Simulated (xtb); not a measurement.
Geometry relaxation, with input and output: ZnBHO (part 1 of 3)

- system: ZnBHO
- method: GFN0-xTB (xtb 6.7.1 later snapshot)

The atoms were displaced at random from an optimised geometry.

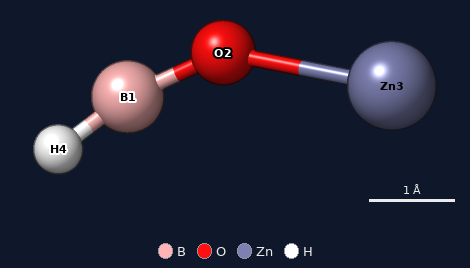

**Figure 1.** The structure as given in the input (ball-and-stick view, seen at a tilt; atoms are numbered from 1 in the order of the input). Sticks mark near contacts. Bond lengths as drawn: B–H 1.05 Å, B–O 1.30 Å and O–Zn 2.25 Å.

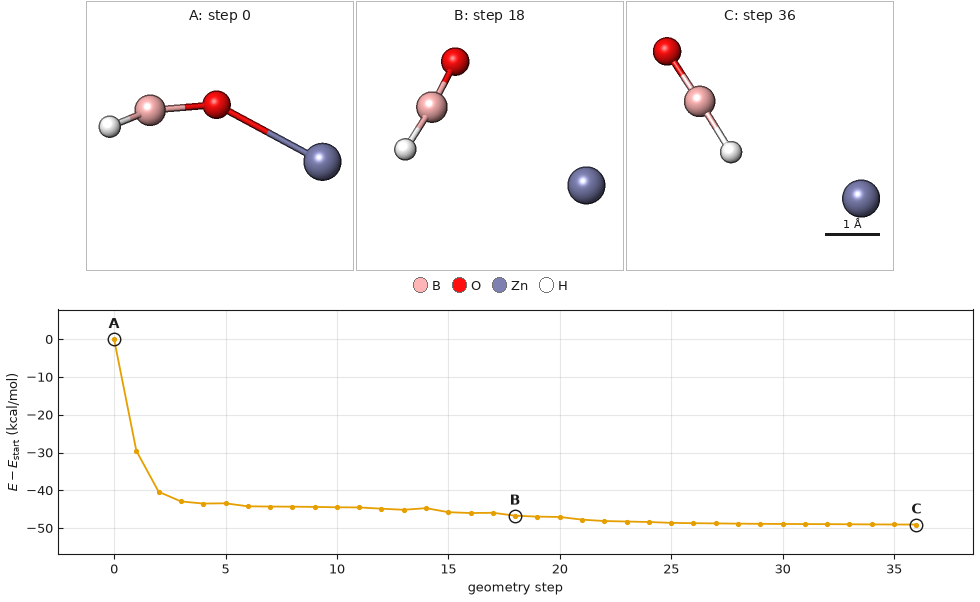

**Figure 2.** Frames of the relaxation (ball-and-stick view, seen at a tilt) above the curves, on which the letters mark them (steps are counted from 0).

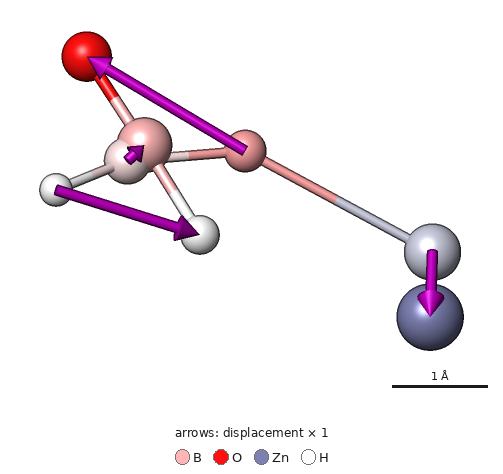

**Figure 3.** Start (faint) and end (solid) with the displacements as pink arrows, at true length (ball-and-stick view, seen at a tilt). The two geometries are laid on each other by the best rigid fit. After 36 geometry steps the energy has fallen by 49.1 kcal/mol. The atom that moves furthest after the best rigid fit is O2 (1.94 Å). By element the largest moves are O 1.94 Å, H 1.62 Å, Zn 0.82 Å, B 0.25 Å. Distances before and after: O2–Zn3 2.245 → 4.551 Å, B1–O2 1.298 → 1.170 Å, B1–H4 1.049 → 1.173 Å. Among the angles that change: O2–B1–H4 152.8° → 178.6°. (Atoms are counted from 1 in the order of the input.)

The input that produced these results follows, with the program's output.

## Input file (geom.xyz)
```
4

B      0.39112     0.12419     0.87450
O     -0.23866     0.51645    -0.19070
Zn    -1.35777    -0.15391    -2.01806
H      1.05280    -0.50765     1.38793
```

Launched with:
```bash
xtb --gfn0 -o loose --parallel 1 -- geom.xyz > geom.out 2> xtb.err
```

## Output
```
* xtb version 6.7.1
   ID    Z sym.   atoms
    1    5 B      1
    2    8 O      2
    3   30 Zn     3
    4    1 H      4

           -------------------------------------------------
          |                Calculation Setup                |
           -------------------------------------------------

          program call               : xtb --gfn0 -o loose --parallel 1 -- geom.xyz
          coordinate file            : geom.xyz
          omp threads                :                     1

########################################################################
[WARNING] Please study the warnings concerning your input carefully
-1- prog_main_parseArguments: The use of '--gfn0' is discouraged, please use '--gfn 0' next time
########################################################################

           -------------------------------------------------
          |                 G F N 0 - x T B                 |
           -------------------------------------------------

      * Hamiltonian:
        H0-scaling (s, p, d)           2.000000    2.486800    2.270000
        zeta-weighting                 1.000000
      * Dispersion:
        s8                             2.850000
        a1                             0.800000
        a2                             4.600000
        s9                             0.000000
      * Repulsion:
        kExp                           1.500000
        rExp                           1.000000
      * Coulomb:
        alpha                          0.000000
        third order                    atomic
        anisotropic                    false
      * Polar bond correction:
        rad-shift                      0.053700
        strength                      -0.012900
        en-exp                         3.484700
        en-scale                       0.509700

          ...................................................
          :                      SETUP                      :
          :.................................................:
          :  # basis functions                  14          :
          :  # atomic orbitals                  14          :
          :  # shells                            8          :
          :  # electrons                        12          :
          :  electronic temp.          300.0000000     K    :
          :  accuracy                    1.0000000          :
          :  -> integral cutoff          0.2500000E+02      :
          :  -> integral neglect         0.1000000E-07      :
          ...................................................
  Checking positiv definite overlap ...  done.

         #    Occupation            Energy/Eh            Energy/eV
      -------------------------------------------------------------
         1        2.0000           -0.6749333             -18.3659
         2        2.0000           -0.5506209             -14.9832
         3        2.0000           -0.4957785             -13.4908
         4        2.0000           -0.4555969             -12.3974
         5        2.0000           -0.4519724             -12.2988
         6        2.0000           -0.3775285             -10.2731 (HOMO)
         7                         -0.2393630              -6.5134 (LUMO)
         8                         -0.2184226              -5.9436
         9                         -0.1045372              -2.8446
        10                         -0.0976932              -2.6584
        11                         -0.0939643              -2.5569
       ...                                ...                  ...
        14                          0.7807371              21.2449
      -------------------------------------------------------------
                  HL-Gap            0.1381655 Eh            3.7597 eV
             Fermi-level            0.0000000 Eh            0.0000 eV

 EHT (total)                   0 d,  0 h,  0 min,  0.001 sec
 EHT setup                      ...        0 min,  0.000 sec (  4.881%)
 Coordination number            ...        0 min,  0.000 sec (  2.364%)
 EEQ model density              ...        0 min,  0.000 sec (  2.318%)
 D4 Dispersion                  ...        0 min,  0.000 sec ( 14.196%)
 Integral evaluation            ...        0 min,  0.000 sec ( 14.344%)
 Cholesky factorization         ...        0 min,  0.000 sec (  3.954%)
 Zeroth order Hamiltonian       ...        0 min,  0.000 sec ( 20.655%)
 Gradient calculation           ...        0 min,  0.000 sec ( 22.301%)

         :::::::::::::::::::::::::::::::::::::::::::::::::::::
         ::                     SUMMARY                     ::
         :::::::::::::::::::::::::::::::::::::::::::::::::::::
         :: total energy              -5.998973149619 Eh    ::
         :: gradient norm              0.229669190767 Eh/a0 ::
         :: HOMO-LUMO gap              3.759674515145 eV    ::
         ::.................................................::
         :: H0 energy                 -6.012860887570 Eh    ::
         :: repulsion energy           0.059818297750 Eh    ::
         :: electrostat energy        -0.034669194746 Eh    ::
         :: -> Gsolv                   0.000000000000 Eh    ::
         ::    -> Gsasa                0.000000000000 Eh    ::
         ::    -> Gshift               0.000000000000 Eh    ::
         :: dispersion energy         -0.000746629780 Eh    ::
         :: short-range corr.         -0.010514735272 Eh    ::
         :: add. restraining           0.000000000000 Eh    ::
         :: total charge               0.000000000000 e     ::
         :::::::::::::::::::::::::::::::::::::::::::::::::::::

      -----------------------------------------------------------
     |                   =====================                   |
     |                        A N C O P T                        |
     |                   =====================                   |
     |               Approximate Normal Coordinate               |
     |                Rational Function Optimizer                |
      -----------------------------------------------------------

          ...................................................
          :                      SETUP                      :
          :.................................................:
          :   optimization level             loose          :
          :   max. optcycles                   200          :
          :   ANC micro-cycles                  20          :
          :   degrees of freedom                 6          :
          :.................................................:
          :   RF solver                   davidson          :
          :   write xtbopt.log                true          :
          :   linear?                        false          :
          :   energy convergence         0.5000000E-04 Eh   :
          :   grad. convergence          0.4000000E-02 Eh/α :
          :   maximum RF displ.          1.0000000          :
          :   Hlow (freq-cutoff)         0.1000000E-01      :
          :   Hmax (freq-cutoff)         5.0000000          :
          :   S6 in model hess.         20.0000000          :
          ...................................................

generating ANC from exact Hessian ...
Using Lindh-Hessian (1995)
 Shifting diagonal of input Hessian by    9.9795796389922243E-003
 Lowest  eigenvalues of input Hessian
    0.000000    0.000000    0.000000    0.000000    0.000000    0.000000
    0.010000    0.024724    0.117834    0.326749    0.701511    1.849874
 Highest eigenvalues
    0.010000    0.024724    0.117834    0.326749    0.701511    1.849874

........................................................................
.............................. CYCLE    1 ..............................
........................................................................
     Diagonalization            ...        0 min,  0.000 sec
 * total energy  :    -5.9989731 Eh     change        0.0000000E+00 Eh
   gradient norm :     0.2296692 Eh/α   predicted     0.0000000E+00 (   0.00%)
   displ. norm   :     0.4260811 α      lambda       -0.5437357E-01
   maximum displ.:     0.4041447 α      in ANC's #3, #6, #2, ...

........................................................................
.............................. CYCLE    2 ..............................
........................................................................
     Diagonalization            ...        0 min,  0.000 sec
 * total energy  :    -6.0460783 Eh     change       -0.4710518E-01 Eh
   gradient norm :     0.1340904 Eh/α   predicted    -0.3212242E-01 ( -31.81%)
   displ. norm   :     0.5441930 α      lambda       -0.4541350E-01
   maximum displ.:     0.4825150 α      in ANC's #3, #6, #2, ...

........................................................................
.............................. CYCLE    3 ..............................
........................................................................
     Diagonalization            ...        0 min,  0.000 sec
 * total energy  :    -6.0633299 Eh     change       -0.1725158E-01 Eh
   gradient norm :     0.0953448 Eh/α   predicted    -0.2943125E-01 (  70.60%)
   displ. norm   :     0.2529904 α      lambda       -0.9760405E-02
   maximum displ.:     0.1635287 α      in ANC's #2, #3, #4, ...

........................................................................
.............................. CYCLE    4 ..............................
........................................................................
     Diagonalization            ...        0 min,  0.000 sec
 * total energy  :    -6.0673989 Eh     change       -0.4068991E-02 Eh
   gradient norm :     0.0421771 Eh/α   predicted    -0.5192555E-02 (  27.61%)
   displ. norm   :     0.0693518 α      lambda       -0.1202789E-02
   maximum displ.:     0.0548988 α      in ANC's #2, #3, #5, ...

........................................................................
.............................. CYCLE    5 ..............................
........................................................................
     Diagonalization            ...        0 min,  0.000 sec
 * total energy  :    -6.0683002 Eh     change       -0.9012960E-03 Eh
   gradient norm :     0.0195190 Eh/α   predicted    -0.6042887E-03 ( -32.95%)
   displ. norm   :     0.2826605 α      lambda       -0.2417083E-02
   maximum displ.:     0.2243447 α      in ANC's #1, #3, #4, ...

........................................................................
.............................. CYCLE    6 ..............................
........................................................................
     Diagonalization            ...        0 min,  0.000 sec
 * total energy  :    -6.0681953 Eh     change        0.1048648E-03 Eh
   gradient norm :     0.0235436 Eh/α   predicted    -0.1305097E-02 (*******%)
   displ. norm   :     0.2622021 α      lambda       -0.2665350E-02
   maximum displ.:     0.2487117 α      in ANC's #1, #3, #4, ...

........................................................................
.............................. CYCLE    7 ..............................
........................................................................
     Diagonalization            ...        0 min,  0.000 sec
 * total energy  :    -6.0694617 Eh     change       -0.1266359E-02 Eh
   gradient norm :     0.0069320 Eh/α   predicted    -0.1424297E-02 (  12.47%)
   displ. norm   :     0.0476389 α      lambda       -0.1653435E-03
   maximum displ.:     0.0281617 α      in ANC's #4, #2, #3, ...

........................................................................
.............................. CYCLE    8 ..............................
........................................................................
     Diagonalization            ...        0 min,  0.000 sec
 * total energy  :    -6.0695616 Eh     change       -0.9986776E-04 Eh
   gradient norm :     0.0027890 Eh/α   predicted    -0.8285983E-04 ( -17.03%)
   displ. norm   :     0.0566737 α      lambda       -0.7314905E-04
   maximum displ.:     0.0455037 α      in ANC's #2, #1, #4, ...
```

Timing: the xtb run behind this (4 atoms in its input) took 0.03 s (wall time) on one thread of Arm Neoverse V1. The host was shared with other jobs.
